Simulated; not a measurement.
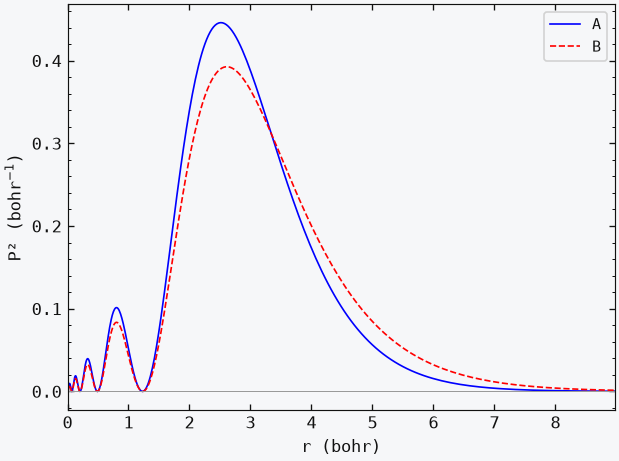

Two charge states of mercury were computed: Hg in [Xe] 4f14 5d7 6s2 6p3; Hg⁺ in [Xe] 4f14 5d7 6s2 6p2. Level of theory: scalar-relativistic Kohn-Sham, PBE, spin-unpolarised, spherical densities, point nucleus. Computed with the in-house radial solver.

The plot shows P² of the 6p orbital in both runs (large components where relativistic).

Assign A and B.

Answer. A is Hg⁺ in [Xe] 4f14 5d7 6s2 6p2 (⟨r⟩ = 2.94 bohr, eigenvalue −11.0 eV); B is Hg in [Xe] 4f14 5d7 6s2 6p3 (⟨r⟩ = 3.20 bohr, eigenvalue −4.48 eV). Fewer electrons screen less, so the orbital shrinks.

Of two timed runs behind this, the shorter took 0.14 s of wall time and the longer 0.17 s, on one thread (processor not recorded).
